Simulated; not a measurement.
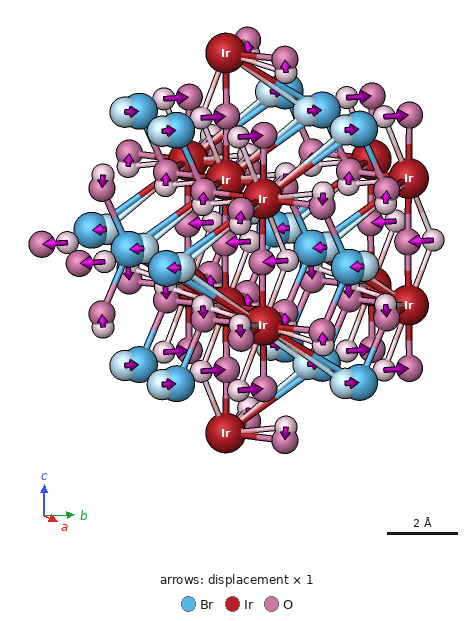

This is a relaxation of solid IrBrO$_{3}$ (a generated structure, set up in Cmcm). The starting structure is drawn faded, the final one solid; purple arrows show the displacements, at their true length.

The picture is a ball-and-stick view of the atoms within 5.8 Å of the atom that moves most (axes of the cell of the calculation), seen slightly off an axis.

The start is a swapped structure.

These are results of an electronic-structure code, DFT, PAW plane waves, r2SCAN, not measurements. Set-up: plane-wave cutoff 500 eV; k-point mesh 6 × 6 × 3; occupations fermi dirac; smearing width 0.1 eV; no spin polarisation; atoms relaxed in a fixed cell; force threshold 0.03 eV/Å; at most 60 steps.

Q: What did the optimiser do to the structure, and how much energy did it gain?

A: The largest moves, 0.78 Å, are those of O atoms. By element the largest moves are O 0.78 Å, Br 0.44 Å. Ir stays in place. The cell doesn't change. Among the contacts that change: Br–O 2.554 → 2.020 Å, Br–O 2.513 → 3.007 Å, Br–Ir 3.133 → 3.498 Å, Ir–O 2.005 → 1.860 Å. Bond angles that change, for instance: Ir–O–Ir 136.1° → 178.4°, O–Ir–O 100.5° → 104.3°, O–Ir–O 79.5° → 75.7°. The space group stays Cmcm (No. 63). The energy falls by 311 meV per atom in 7 accepted moves (8 points after the start). The largest force component goes from 2.2 to 0.0078 eV/Å. 1 step only repeated the SCF at the same geometry. The run took of the order of 3 core-minutes on a shared host.
